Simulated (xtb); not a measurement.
**Run report: Al2NHF4, geometry relaxation (part 1 of 4)**

Al2NHF4 ([(F)2Al]2NH), computed with GFN2-xTB (xtb 6.7.1 later snapshot).

The geometry comes from this level: GFN2-xTB.

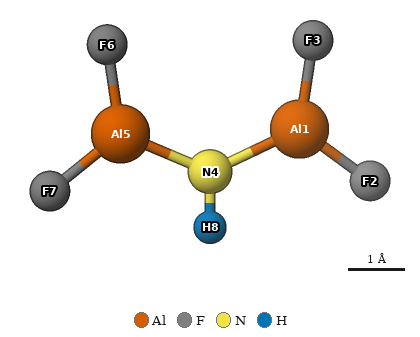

Figure 1. The structure as given in the input (ball-and-stick view, seen at a tilt; atoms are numbered from 1 in the order of the input). Sticks mark near contacts.

## Results in brief

| quantity | value |
| --- | --- |
| outcome | converged |
| electrons treated | 40 |
| total energy | −24.887508 hartree |
| dispersion energy | −0.004075 hartree |
| basis functions | 41 |
| HOMO | −12.23 eV |
| LUMO | −8.65 eV |
| dipole moment | 1.96 D |
| hardware | 1 thread of Arm Neoverse V2, 24 GiB of memory available, shared host |
| peak memory | 0.074 GiB |

## Input (start.xyz)
```
8

Al     0.40892    -0.70720    -1.42322
F     -0.12412    -0.69076    -2.97465
F      1.72163    -1.60666    -1.04054
N     -0.47135     0.26401    -0.20368
Al    -0.16035     0.56533     1.53339
F      1.15742    -0.03237     2.29901
F     -1.23812     1.47050     2.37669
H     -1.29403     0.73715    -0.56701
```

Launch command:
```bash
xtb start.xyz --chrg 0 -o vtight --gfn 2 > start.out
```

## Output
```
* xtb version 6.7.1
   ID    Z sym.   atoms
    1   13 Al     1, 5
    2    9 F      2, 3, 6, 7
    3    7 N      4
    4    1 H      8

           -------------------------------------------------
          |                Calculation Setup                |
           -------------------------------------------------

          program call               : xtb start.xyz --chrg 0 -o vtight --gfn 2
          coordinate file            : start.xyz
          omp threads                :                     1

molecular fragmentation (1/2 indicates fragments):
11111121
# atoms in fragment 1/2:     7     1
 fragment masses (1/2) :      125.97       19.00
CMA distance (Bohr)    :   6.805
constraining FC (au)   :  0.0500

           -------------------------------------------------
          |                 G F N 2 - x T B                 |
           -------------------------------------------------

      * Hamiltonian:
        H0-scaling (s, p, d)           1.850000    2.230000    2.230000
        zeta-weighting                 0.500000
      * Dispersion:
        s8                             2.700000
        a1                             0.520000
        a2                             5.000000
        s9                             5.000000
      * Repulsion:
        kExp                           1.500000    1.000000
        rExp                           1.000000
      * Coulomb:
        alpha                          2.000000
        third order                    shell-resolved
        anisotropic                    true
        a3                             3.000000
        a5                             4.000000
        cn-shift                       1.200000
        cn-exp                         4.000000
        max-rad                        5.000000

          ...................................................
          :                      SETUP                      :
          :.................................................:
          :  # basis functions                  41          :
          :  # atomic orbitals                  39          :
          :  # shells                           17          :
          :  # electrons                        40          :
          :  max. iterations                   250          :
          :  Hamiltonian                  GFN2-xTB          :
          :  restarted?                      false          :
          :  GBSA solvation                  false          :
          :  PC potential                    false          :
          :  electronic temp.          300.0000000     K    :
          :  accuracy                    1.0000000          :
          :  -> integral cutoff          0.2500000E+02      :
          :  -> integral neglect         0.1000000E-07      :
          :  -> SCF convergence          0.1000000E-05 Eh   :
          :  -> wf. convergence          0.1000000E-03 e    :
          :  Broyden damping             0.4000000          :
          :  net charge                          0          :
          :  unpaired electrons                  0          :
          ...................................................

 iter      E             dE          RMSdq      gap      omega  full diag
   1    -24.9173351 -0.249173E+02  0.201E+01    4.08       0.0  T
   2    -24.9731464 -0.558113E-01  0.110E+01    3.91       1.0  T
   3    -24.9660601  0.708633E-02  0.288E+00    2.95       1.0  T
   4    -24.9902096 -0.241494E-01  0.147E+00    3.69       1.0  T
   5    -24.9916705 -0.146094E-02  0.508E-01    3.66       1.0  T
   6    -24.9915680  0.102475E-03  0.267E-01    3.49       1.0  T
   7    -24.9919727 -0.404650E-03  0.130E-01    3.57       1.0  T
   8    -24.9919737 -0.100694E-05  0.386E-02    3.59       1.0  T
   9    -24.9919793 -0.561562E-05  0.135E-02    3.57       2.6  T
  10    -24.9919807 -0.138288E-05  0.368E-03    3.58       9.6  T
  11    -24.9919807 -0.235581E-07  0.101E-03    3.58      35.0  T
  12    -24.9919807 -0.133782E-08  0.574E-04    3.58      61.5  T
  13    -24.9919807 -0.685397E-09  0.930E-05    3.58     380.2  T

   *** convergence criteria satisfied after 13 iterations ***

         #    Occupation            Energy/Eh            Energy/eV
      -------------------------------------------------------------
         1        2.0000           -0.8318344             -22.6354
       ...           ...                  ...                  ...
        14        2.0000           -0.5244108             -14.2699
        15        2.0000           -0.5241004             -14.2615
        16        2.0000           -0.5169517             -14.0670
        17        2.0000           -0.5149304             -14.0120
        18        2.0000           -0.5126021             -13.9486
        19        2.0000           -0.4811696             -13.0933
        20        2.0000           -0.4494769             -12.2309 (HOMO)
        21                         -0.3179510              -8.6519 (LUMO)
        22                         -0.2763756              -7.5206
        23                         -0.1647306              -4.4825
        24                         -0.1480542              -4.0288
        25                         -0.0962875              -2.6201
       ...                                ...                  ...
        39                          1.2072899              32.8520
      -------------------------------------------------------------
                  HL-Gap            0.1315259 Eh            3.5790 eV
             Fermi-level           -0.3837139 Eh          -10.4414 eV

 SCC (total)                   0 d,  0 h,  0 min,  0.006 sec
 SCC setup                      ...        0 min,  0.000 sec (  0.919%)
 Dispersion                     ...        0 min,  0.000 sec (  0.345%)
 classical contributions        ...        0 min,  0.000 sec (  0.080%)
 integral evaluation            ...        0 min,  0.001 sec ( 13.840%)
 iterations                     ...        0 min,  0.004 sec ( 60.678%)
 molecular gradient             ...        0 min,  0.001 sec ( 22.989%)
 printout                       ...        0 min,  0.000 sec (  1.005%)

         :::::::::::::::::::::::::::::::::::::::::::::::::::::
         ::                     SUMMARY                     ::
         :::::::::::::::::::::::::::::::::::::::::::::::::::::
         :: total energy             -24.887496702719 Eh    ::
         :: gradient norm              0.000427451367 Eh/a0 ::
         :: HOMO-LUMO gap              3.579000598146 eV    ::
         ::.................................................::
         :: SCC energy               -24.991979740838 Eh    ::
         :: -> isotropic ES            0.131376414080 Eh    ::
         :: -> anisotropic ES          0.005334408220 Eh    ::
         :: -> anisotropic XC         -0.006654869396 Eh    ::
         :: -> dispersion             -0.004077058016 Eh    ::
         :: repulsion energy           0.104483038119 Eh    ::
         :: add. restraining           0.000000000000 Eh    ::
         :: total charge               0.000000000000 e     ::
         :::::::::::::::::::::::::::::::::::::::::::::::::::::

      -----------------------------------------------------------
     |                   =====================                   |
     |                        A N C O P T                        |
     |                   =====================                   |
     |               Approximate Normal Coordinate               |
     |                Rational Function Optimizer                |
      -----------------------------------------------------------

          ...................................................
          :                      SETUP                      :
          :.................................................:
          :   optimization level         verytight          :
          :   max. optcycles                   200          :
          :   ANC micro-cycles                  20          :
          :   degrees of freedom                18          :
          :.................................................:
          :   RF solver                   davidson          :
          :   write xtbopt.log                true          :
          :   linear?                        false          :
          :   energy convergence         0.1000000E-06 Eh   :
          :   grad. convergence          0.2000000E-03 Eh/α :
          :   maximum RF displ.          1.0000000          :
          :   Hlow (freq-cutoff)         0.1000000E-01      :
          :   Hmax (freq-cutoff)         5.0000000          :
          :   S6 in model hess.         20.0000000          :
          ...................................................

generating ANC from exact Hessian ...
Using Lindh-Hessian (1995)
 Shifting diagonal of input Hessian by    8.5882483358758824E-003
 Lowest  eigenvalues of input Hessian
    0.000000    0.000000    0.000000    0.000000    0.000000    0.000000
    0.010000    0.011770    0.017382    0.025920    0.038701    0.066483
    0.078190    0.096676    0.100312    0.147467    0.220357    0.352678
 Highest eigenvalues
    0.791535    1.134725    1.436914    1.605358    1.812684    1.842579

........................................................................
.............................. CYCLE    1 ..............................
........................................................................

 iter      E             dE          RMSdq      gap      omega  full diag
   1    -24.9919807 -0.249920E+02  0.201E-05    3.58       0.0  T
   2    -24.9919807 -0.756728E-12  0.852E-06    3.58    4147.3  T
   3    -24.9919807 -0.206057E-12  0.100E-05    3.58    3522.5  T
     SCC iter.                  ...        0 min,  0.001 sec
     gradient                   ...        0 min,  0.001 sec
 * total energy  :   -24.8874967 Eh     change       -0.4483525E-11 Eh
   gradient norm :     0.0004274 Eh/α   predicted     0.0000000E+00 (-100.00%)
   displ. norm   :     0.0149989 α      lambda       -0.2270430E-05
   maximum displ.:     0.0109826 α      in ANC's #2, #4, #7, ...

........................................................................
.............................. CYCLE    2 ..............................
........................................................................

 iter      E             dE          RMSdq      gap      omega  full diag
   1    -24.9919450 -0.249919E+02  0.858E-02    3.58       0.0  T
   2    -24.9919467 -0.168666E-05  0.530E-02    3.58       1.0  T
   3    -24.9919468 -0.105741E-06  0.195E-02    3.58       1.8  T
   4    -24.9919468  0.117669E-07  0.638E-03    3.58       5.5  T
   5    -24.9919468 -0.470893E-07  0.784E-04    3.58      45.1  T
   6    -24.9919468 -0.786837E-09  0.240E-04    3.58     147.1  T
     SCC iter.                  ...        0 min,  0.002 sec
     gradient                   ...        0 min,  0.001 sec
 * total energy  :   -24.8874965 Eh     change        0.2082250E-06 Eh
   gradient norm :     0.0005493 Eh/α   predicted    -0.1136932E-05 (-646.01%)
   displ. norm   :     0.0122475 α      lambda       -0.2929949E-05
   maximum displ.:     0.0085684 α      in ANC's #2, #4, #3, ...

........................................................................
.............................. CYCLE    3 ..............................
........................................................................

 iter      E             dE          RMSdq      gap      omega  full diag
   1    -24.9919293 -0.249919E+02  0.693E-02    3.58       0.0  T
   2    -24.9919300 -0.658928E-06  0.440E-02    3.58       1.0  T
   3    -24.9919300 -0.244109E-07  0.119E-02    3.58       3.0  T
   4    -24.9919300 -0.802346E-08  0.518E-03    3.58       6.8  T
   5    -24.9919300 -0.248843E-07  0.673E-04    3.58      52.6  T
   6    -24.9919300 -0.584333E-09  0.204E-04    3.58     173.6  T
     SCC iter.                  ...        0 min,  0.002 sec
     gradient                   ...        0 min,  0.001 sec
 * total energy  :   -24.8874994 Eh     change       -0.2927781E-05 Eh
   gradient norm :     0.0002032 Eh/α   predicted    -0.1464523E-05 ( -49.98%)
   displ. norm   :     0.0221086 α      lambda       -0.1395043E-05
   maximum displ.:     0.0198705 α      in ANC's #2, #3, #1, ...

........................................................................
.............................. CYCLE    4 ..............................
........................................................................

 iter      E             dE          RMSdq      gap      omega  full diag
   1    -24.9919240 -0.249919E+02  0.132E-01    3.58       0.0  T
   2    -24.9919242 -0.172552E-06  0.837E-02    3.58       1.0  T
   3    -24.9919242  0.461913E-07  0.776E-03    3.58       4.6  T
   4    -24.9919242 -0.646321E-07  0.322E-03    3.58      11.0  T
   5    -24.9919242 -0.104506E-07  0.779E-04    3.58      45.4  T
   6    -24.9919242 -0.686338E-09  0.274E-04    3.58     129.1  T
     SCC iter.                  ...        0 min,  0.002 sec
     gradient                   ...        0 min,  0.001 sec
 * total energy  :   -24.8875010 Eh     change       -0.1530144E-05 Eh
   gradient norm :     0.0002186 Eh/α   predicted    -0.6982011E-06 ( -54.37%)
   displ. norm   :     0.0213006 α      lambda       -0.9091897E-06
   maximum displ.:     0.0198938 α      in ANC's #2, #3, #8, ...

........................................................................
.............................. CYCLE    5 ..............................
........................................................................

 iter      E             dE          RMSdq      gap      omega  full diag
   1    -24.9919332 -0.249919E+02  0.130E-01    3.58       0.0  T
   2    -24.9919333 -0.795856E-07  0.824E-02    3.58       1.0  T
   3    -24.9919333  0.153447E-07  0.465E-03    3.58       7.6  T
   4    -24.9919333 -0.276754E-07  0.195E-03    3.58      18.1  T
   5    -24.9919333 -0.464111E-08  0.386E-04    3.58      91.5  T
   6    -24.9919333 -0.952873E-10  0.247E-04    3.58     143.3  T
     SCC iter.                  ...        0 min,  0.002 sec
     gradient                   ...        0 min,  0.001 sec
 * total energy  :   -24.8875020 Eh     change       -0.1072382E-05 Eh
   gradient norm :     0.0002738 Eh/α   predicted    -0.4527775E-06 ( -57.78%)
   displ. norm   :     0.0142480 α      lambda       -0.6960898E-06
   maximum displ.:     0.0130317 α      in ANC's #2, #3, #1, ...

........................................................................
.............................. CYCLE    6 ..............................
........................................................................

 iter      E             dE          RMSdq      gap      omega  full diag
   1    -24.9919553 -0.249920E+02  0.826E-02    3.58       0.0  T
   2    -24.9919553 -0.635771E-07  0.517E-02    3.58       1.0  T
   3    -24.9919553 -0.404519E-08  0.299E-03    3.58      11.8  T
   4    -24.9919553 -0.346514E-08  0.915E-04    3.58      38.7  T
   5    -24.9919553 -0.905118E-09  0.139E-04    3.58     253.5  T
     SCC iter.                  ...        0 min,  0.001 sec
     gradient                   ...        0 min,  0.001 sec
 * total energy  :   -24.8875029 Eh     change       -0.8775041E-06 Eh
   gradient norm :     0.0001902 Eh/α   predicted    -0.3483283E-06 ( -60.30%)
   displ. norm   :     0.0127521 α      lambda       -0.5849818E-06
   maximum displ.:     0.0116858 α      in ANC's #2, #3, #7, ...

........................................................................
.............................. CYCLE    7 ..............................
........................................................................
```

Cost: the xtb run behind this (8 atoms in its input) took 0.12 s of wall time on one thread of Arm Neoverse V2. The machine was shared, so the time is rough.
